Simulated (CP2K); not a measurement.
# Inner-shell spectrum of formyloxirane, part 2 of 3

Wanted: line positions and strengths at the C K edge of formyloxirane.

CP2K 2026.2; core excitations of formyloxirane by linear-response TDDFT with core-valence separation.

So far. Step 2 (Geometry): The optimisation converged. Bond lengths (Å): O1–C2 1.221, C2–C3 1.492, C3–C4 1.486, C3–O5 1.457, C4–O5 1.433, C–H 1.093 to 1.119.

## Step 4: GW2X correction, C K edge

Level of this step: core excitations by linear-response TDDFT with core-valence separation, all-electron GAPW, PBEh(45%), GW2X correction of the core level (CP2K).

Changed: GW2X switched on. The orbitals of the earlier run with this functional and basis are copied in, so most of the SCF is skipped.

Contents of run.inp:

```
&GLOBAL
  PROJECT mol
  RUN_TYPE ENERGY
  PRINT_LEVEL LOW
  PREFERRED_DIAG_LIBRARY SCALAPACK
&END GLOBAL
&FORCE_EVAL
  &DFT
    BASIS_SET_FILE_NAME EMSL_BASIS_SETS
    POTENTIAL_FILE_NAME POTENTIAL
    AUTO_BASIS RI_XAS MEDIUM
    CHARGE 0
    &MGRID
      CUTOFF 300
      REL_CUTOFF 50
      NGRIDS 5
    &END MGRID
    &QS
      METHOD GAPW
    &END QS
    &POISSON
      PERIODIC NONE
      PSOLVER WAVELET
    &END POISSON
    &SCF
      SCF_GUESS RESTART
      EPS_SCF 1.0E-07
      MAX_SCF 60
    &END SCF
    &XC
      &XC_FUNCTIONAL
        &HYB_GGA_XC_PBEH
          _BETA 0.45
        &END HYB_GGA_XC_PBEH
      &END XC_FUNCTIONAL
      &HF
        FRACTION 0.45
        &MEMORY
          MAX_MEMORY 4800
        &END MEMORY
      &END HF
    &END XC
    &XAS_TDP
      &DONOR_STATES
        DEFINE_EXCITED BY_INDEX
        ATOM_LIST 2 3 4
        STATE_TYPES 1s 1s 1s
        N_SEARCH 5
        LOCALIZE
      &END DONOR_STATES
      TAMM_DANCOFF T
      N_EXCITED 30
      GRID C 150 200
      &KERNEL
        RI_REGION 3
        &XC_FUNCTIONAL
          &HYB_GGA_XC_PBEH
            _BETA 0.45
          &END HYB_GGA_XC_PBEH
        &END XC_FUNCTIONAL
        &EXACT_EXCHANGE
          FRACTION 0.45
        &END EXACT_EXCHANGE
      &END KERNEL
      &GW2X
      &END GW2X
    &END XAS_TDP
    &LOCALIZE
    &END LOCALIZE
  &END DFT
  &SUBSYS
    &CELL
      ABC 13 13 13
      PERIODIC NONE
    &END CELL
    &TOPOLOGY
      &CENTER_COORDINATES
      &END CENTER_COORDINATES
    &END TOPOLOGY
    &COORD
      O     2.005004    0.185933   -1.365232
      C     1.311916   -0.044236   -0.386311
      C    -0.052967    0.523309   -0.182172
      C    -1.103111   -0.363575    0.383603
      O    -0.479135    0.630115    1.206700
      H     1.658969   -0.713430    0.440890
      H    -0.345767    1.348850   -0.835497
      H    -2.141788   -0.167596    0.105201
      H    -0.853121   -1.399370    0.632819
    &END COORD
    &KIND O
      BASIS_SET aug-cc-pVDZ
      POTENTIAL ALL
    &END KIND
    &KIND C
      BASIS_SET aug-cc-pVDZ
      POTENTIAL ALL
    &END KIND
    &KIND H
      BASIS_SET aug-cc-pVDZ
      POTENTIAL ALL
    &END KIND
  &END SUBSYS
&END FORCE_EVAL
```

Run with:

```console
$ OMP_NUM_THREADS=2 cp2k.psmp -i run.inp -o run.out
```

Numbers of over 12 decimals in the logs are rounded to 6 here.

The log of the run:

```text
 [... SCF ...]
 Total energy:                                              -266.858296
 [...]
  # Start of calculations for donor state of type 1s for atom   3 of kind C
    The following localized MO(s) have been associated with the donor state(s)
    based on the overlap with the components of a minimal STO basis:
                                             Spin   MO index     overlap(sum)
                                                1          5          0.98999
    The next best overlap for spin 1 is 0.00000 for MO with index    1
    Mulliken population analysis retricted to the associated MO(s) yields:
                                                  Spin  MO index     charge
                                                     1         5      0.990
    - GW2X correction for donor MO with spin  1 and MO index    5:
                             iteration                convergence (eV)
                                     1                       11.564183
                                     2                        1.400507
                                     3                        0.009892
      Final GW2X shift for this donor MO (eV):   6.117413
    Calculations done:
    First singlet XAS excitation energy (eV):                289.737054
    Ionization potentials for XPS (GW2X):                    294.333349
  # Start of calculations for donor state of type 1s for atom   4 of kind C
    The following localized MO(s) have been associated with the donor state(s)
    based on the overlap with the components of a minimal STO basis:
                                             Spin   MO index     overlap(sum)
                                                1          4          0.99230
    The next best overlap for spin 1 is 0.00000 for MO with index    1
    Mulliken population analysis retricted to the associated MO(s) yields:
                                                  Spin  MO index     charge
                                                     1         4      0.992
    - GW2X correction for donor MO with spin  1 and MO index    4:
                             iteration                convergence (eV)
                                     1                       11.363931
[...]
Final GW2X shift for this donor MO (eV):   6.259578
    Calculations done:
    First singlet XAS excitation energy (eV):                290.377681
    Ionization potentials for XPS (GW2X):                    294.491775
  # Computing the RI 3-center Exchange integrals for batch    2(/   2) of 1 atoms of kind: C
  # Start of calculations for donor state of type 1s for atom   2 of kind C
    The following localized MO(s) have been associated with the donor state(s)
    based on the overlap with the components of a minimal STO basis:
                                             Spin   MO index     overlap(sum)
                                                1          3          0.99507
    The next best overlap for spin 1 is 0.00000 for MO with index    1
    Mulliken population analysis retricted to the associated MO(s) yields:
                                                  Spin  MO index     charge
                                                     1         3      0.995
    - GW2X correction for donor MO with spin  1 and MO index    3:
                             iteration                convergence (eV)
[...]
2                        1.218537
                                     3                        0.007305
      Final GW2X shift for this donor MO (eV):   6.916413
    Calculations done:
    First singlet XAS excitation energy (eV):                288.469878
    Ionization potentials for XPS (GW2X):                    295.908960
  !===========================================================================!
  !     End of TDDFPT driven X-rays absorption spectroscopy calculations      !
  !===========================================================================!
 ENERGY| Total FORCE_EVAL ( QS ) energy [hartree]           -265.614639
```

The job ended after 27 s (2 threads of Arm Neoverse V1, shared host; peak memory 1.6 GiB).

The closing ENERGY line (-265.615 Ha) differs from the SCF total energy (-266.858 Ha); it is printed after the GW2X step and isn't used here.

Against PBEh(45%) in aug-cc-pVDZ, the leading lines move by +6.92 eV (C2, to 288.47), +6.12 eV (C3, to 291.87) and +6.26 eV (C4, to 290.38).

```
atom  GW2X shift (eV)  core ionisation energy (eV)  leading line (eV)  term value (eV)
  C2             6.92                       295.91             288.47             7.44
  C3             6.12                       294.33             291.87             2.46
  C4             6.26                       294.49             290.38             4.11
```

## Step 5: Another functional, C K edge

Changed: functional from PBEh(45%) to PBE.

Contents of run.inp:

```
&GLOBAL
  PROJECT mol
  RUN_TYPE ENERGY
  PRINT_LEVEL LOW
  PREFERRED_DIAG_LIBRARY SCALAPACK
&END GLOBAL
&FORCE_EVAL
  &DFT
    BASIS_SET_FILE_NAME EMSL_BASIS_SETS
    POTENTIAL_FILE_NAME POTENTIAL
    AUTO_BASIS RI_XAS MEDIUM
    CHARGE 0
    &MGRID
      CUTOFF 300
      REL_CUTOFF 50
      NGRIDS 5
    &END MGRID
    &QS
      METHOD GAPW
    &END QS
    &POISSON
      PERIODIC NONE
      PSOLVER WAVELET
    &END POISSON
    &SCF
      SCF_GUESS ATOMIC
      EPS_SCF 1.0E-07
      MAX_SCF 60
    &END SCF
    &XC
      &XC_FUNCTIONAL
        &PBE
        &END PBE
      &END XC_FUNCTIONAL
    &END XC
    &XAS_TDP
      &DONOR_STATES
        DEFINE_EXCITED BY_INDEX
        ATOM_LIST 2 3 4
        STATE_TYPES 1s 1s 1s
        N_SEARCH 5
        LOCALIZE
      &END DONOR_STATES
      TAMM_DANCOFF T
      N_EXCITED 30
      GRID C 150 200
      &KERNEL
        RI_REGION 3
        &XC_FUNCTIONAL
          &PBE
          &END PBE
        &END XC_FUNCTIONAL
      &END KERNEL
    &END XAS_TDP
    &LOCALIZE
    &END LOCALIZE
  &END DFT
  &SUBSYS
    &CELL
      ABC 13 13 13
      PERIODIC NONE
    &END CELL
    &TOPOLOGY
      &CENTER_COORDINATES
      &END CENTER_COORDINATES
    &END TOPOLOGY
    &COORD
      O     2.005004    0.185933   -1.365232
      C     1.311916   -0.044236   -0.386311
      C    -0.052967    0.523309   -0.182172
      C    -1.103111   -0.363575    0.383603
      O    -0.479135    0.630115    1.206700
      H     1.658969   -0.713430    0.440890
      H    -0.345767    1.348850   -0.835497
      H    -2.141788   -0.167596    0.105201
      H    -0.853121   -1.399370    0.632819
    &END COORD
    &KIND O
      BASIS_SET aug-cc-pVDZ
      POTENTIAL ALL
    &END KIND
    &KIND C
      BASIS_SET aug-cc-pVDZ
      POTENTIAL ALL
    &END KIND
    &KIND H
      BASIS_SET aug-cc-pVDZ
      POTENTIAL ALL
    &END KIND
  &END SUBSYS
&END FORCE_EVAL
```

The log of the run:

```text
 [... SCF ...]
 Total energy:                                              -266.847962
 [...]
  # Start of calculations for donor state of type 1s for atom   3 of kind C
    The following localized MO(s) have been associated with the donor state(s)
    based on the overlap with the components of a minimal STO basis:
                                             Spin   MO index     overlap(sum)
                                                1          5          0.98510
[...]
Mulliken population analysis retricted to the associated MO(s) yields:
                                                  Spin  MO index     charge
                                                     1         3      0.993
    Calculations done:
    First singlet XAS excitation energy (eV):                269.718273
  !===========================================================================!
  !     End of TDDFPT driven X-rays absorption spectroscopy calculations      !
  !===========================================================================!
 ENERGY| Total FORCE_EVAL ( QS ) energy [hartree]           -266.847962
```

The job ended after 58 s (2 threads; peak memory 1.1 GiB).

Against PBEh(45%) in aug-cc-pVDZ, the leading lines move by -11.83 eV (C2, to 269.72), -14.30 eV (C3, to 271.45) and -15.12 eV (C4, to 269.00); the strength of C2's goes from 0.0671 to 0.0356. The next line of C2 over the strength cut lies 2.20 eV higher, against 5.37.

## Step 6: Another basis, C K edge

Changed: basis from aug-cc-pVDZ to pc-1.

Contents of run.inp:

```
&GLOBAL
  PROJECT mol
  RUN_TYPE ENERGY
  PRINT_LEVEL LOW
  PREFERRED_DIAG_LIBRARY SCALAPACK
&END GLOBAL
&FORCE_EVAL
  &DFT
    BASIS_SET_FILE_NAME EMSL_BASIS_SETS
    POTENTIAL_FILE_NAME POTENTIAL
    AUTO_BASIS RI_XAS MEDIUM
    CHARGE 0
    &MGRID
      CUTOFF 300
      REL_CUTOFF 50
      NGRIDS 5
    &END MGRID
    &QS
      METHOD GAPW
    &END QS
    &POISSON
      PERIODIC NONE
      PSOLVER WAVELET
    &END POISSON
    &SCF
      SCF_GUESS ATOMIC
      EPS_SCF 1.0E-07
      MAX_SCF 60
    &END SCF
    &XC
      &XC_FUNCTIONAL
        &HYB_GGA_XC_PBEH
          _BETA 0.45
        &END HYB_GGA_XC_PBEH
      &END XC_FUNCTIONAL
      &HF
        FRACTION 0.45
        &MEMORY
          MAX_MEMORY 4800
        &END MEMORY
      &END HF
    &END XC
    &XAS_TDP
      &DONOR_STATES
        DEFINE_EXCITED BY_INDEX
        ATOM_LIST 2 3 4
        STATE_TYPES 1s 1s 1s
        N_SEARCH 5
        LOCALIZE
      &END DONOR_STATES
      TAMM_DANCOFF T
      N_EXCITED 30
      GRID C 150 200
      &KERNEL
        RI_REGION 3
        &XC_FUNCTIONAL
          &HYB_GGA_XC_PBEH
            _BETA 0.45
          &END HYB_GGA_XC_PBEH
        &END XC_FUNCTIONAL
        &EXACT_EXCHANGE
          FRACTION 0.45
        &END EXACT_EXCHANGE
      &END KERNEL
    &END XAS_TDP
    &LOCALIZE
    &END LOCALIZE
  &END DFT
  &SUBSYS
    &CELL
      ABC 13 13 13
      PERIODIC NONE
    &END CELL
    &TOPOLOGY
      &CENTER_COORDINATES
      &END CENTER_COORDINATES
    &END TOPOLOGY
    &COORD
      O     2.005004    0.185933   -1.365232
      C     1.311916   -0.044236   -0.386311
      C    -0.052967    0.523309   -0.182172
      C    -1.103111   -0.363575    0.383603
      O    -0.479135    0.630115    1.206700
      H     1.658969   -0.713430    0.440890
      H    -0.345767    1.348850   -0.835497
      H    -2.141788   -0.167596    0.105201
      H    -0.853121   -1.399370    0.632819
    &END COORD
    &KIND O
      BASIS_SET pc-1
      POTENTIAL ALL
    &END KIND
    &KIND C
      BASIS_SET pc-1
      POTENTIAL ALL
    &END KIND
    &KIND H
      BASIS_SET pc-1
      POTENTIAL ALL
    &END KIND
  &END SUBSYS
&END FORCE_EVAL
```

The log of the run:

```text
 [... SCF ...]
 Total energy:                                              -266.759730
 [...]
  # Start of calculations for donor state of type 1s for atom   3 of kind C
    The following localized MO(s) have been associated with the donor state(s)
    based on the overlap with the components of a minimal STO basis:
                                             Spin   MO index     overlap(sum)
                                                1          5          0.99763
[...]
Mulliken population analysis retricted to the associated MO(s) yields:
                                                  Spin  MO index     charge
                                                     1         3      1.000
    Calculations done:
    First singlet XAS excitation energy (eV):                281.261450
  !===========================================================================!
  !     End of TDDFPT driven X-rays absorption spectroscopy calculations      !
  !===========================================================================!
 ENERGY| Total FORCE_EVAL ( QS ) energy [hartree]           -266.759730
```

The job ended after 40 s (2 threads; peak memory 1.2 GiB).

Against PBEh(45%) in aug-cc-pVDZ, the leading lines move by -0.29 eV (C2, to 281.26), -0.15 eV (C3, to 285.60) and -0.30 eV (C4, to 283.82); the strength of C2's goes from 0.0671 to 0.0718. The next line of C2 over the strength cut lies 5.93 eV higher, against 5.37.

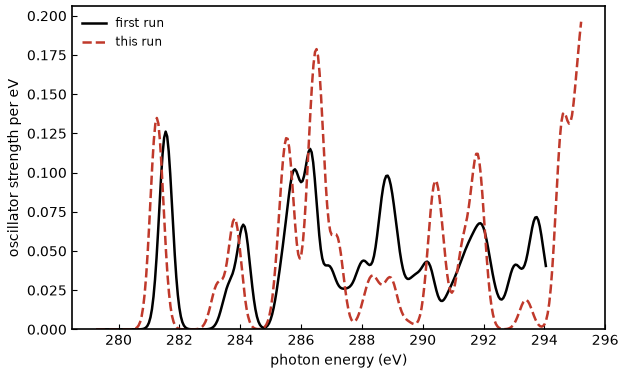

This run beside the first.

[end of part 2 of 3]

[Banner, clock and machine lines of the logs are left out without a mark of their own.]

[Logs are printed without paths, hosts, clocks, repeated set-up lines and the standing remarks that a program may print on its own settings, such as how far it seeks lower states.]

[Hosts, paths, dates, database ids (printed as entryN), source tags and the programs' standing remarks are cut or masked in the printed files.]
